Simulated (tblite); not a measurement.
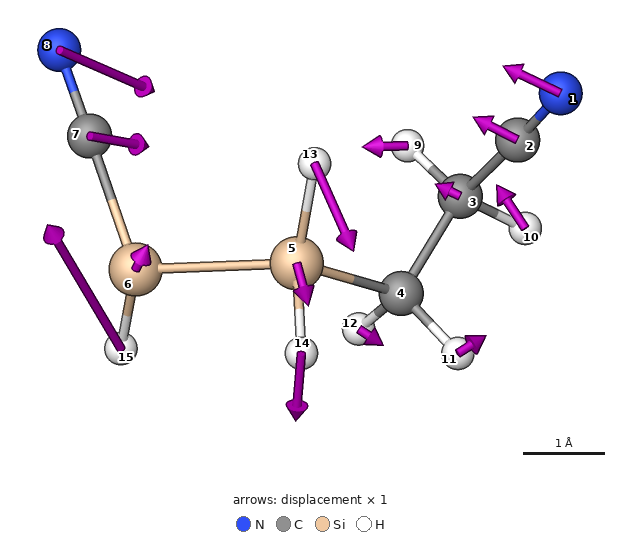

This is a relaxation of C₄H₇N₂Si₂ (multiplicity 2). The starting structure is drawn; purple arrows show the displacements, at their true length. The two geometries are superimposed by the best rigid fit.

The picture is a ball-and-stick view, seen face on.

Level of theory: GFN2-xTB geometry optimisation, gas phase (tblite 0.8.0). 

Which element moves most?

Answer. Hydrogen: up to 2.67 Å, against 1.91 Å for nitrogen.

Describe the change and its energy.

Answer. H15 moves most after the best rigid fit: 2.67 Å. By element the largest moves are H 2.67 Å, N 1.91 Å, C 1.07 Å, Si 0.57 Å. Among the contacts that change: Si5–Si6 2.196 → 2.286 Å, C4–Si5 1.844 → 1.913 Å, Si6–C7 1.800 → 1.839 Å, C3–H10 1.132 → 1.095 Å. Among the angles between lasting bonds that change: Si5–Si6–H15 116.0° → 129.4°, C7–Si6–H15 114.5° → 105.2°, Si5–Si6–C7 110.6° → 119.0°. Among other motions, groups turn about C4–Si5 by about 40°. The energy falls by 0.595 eV in 224 geometry steps.

Run time: the GFN2-xTB geometry optimisation behind this (15 atoms in its input) took 1.9 s on one thread of Arm Neoverse V1, with a peak memory of 0.18 GiB. The host was shared with other jobs.
